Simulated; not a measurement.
# Where the states of amorphous 89SiO₂-11B₂O₃ (mol %) lie

Amorphous 89SiO₂-11B₂O₃ (mol %). The cell has 90 atoms. It was melted and quenched with a classical force field, then relaxed with the functional used here. Calculated with the PBE functional (a plane-wave cutoff of 420 eV and the Γ point alone). The curves show what each element contributes.

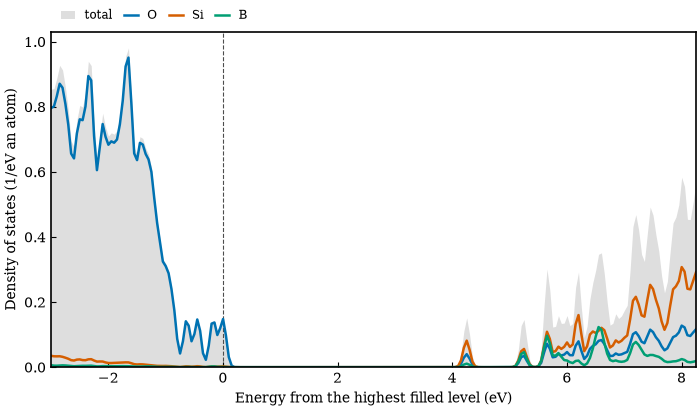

The gap between the highest filled and the lowest empty level is 4.2 eV. Only the Γ point was run; other k-points may narrow this a little. The uppermost 1.5 eV of filled states are almost all O p. Above the gap the curves fall short of the total, since atomic orbitals describe the empty states only in part. The lone peak at 4.2 eV is a single level: the Γ point catches only the bottom of that band, and more k-points would fill the empty stretch above it. PBE as a rule gives too small a gap. This cell is one sample of the disorder; single levels at the edges of the gap, and with them its width, differ from sample to sample.

Cost of the run (SCF and DOS, PBE, Si25B6O59, 90 atoms, k-mesh 1×1×1, cutoff 420 eV): 8.1 s of wall time on 4 threads of Intel Xeon 6975P-C (Granite Rapids), shared host.
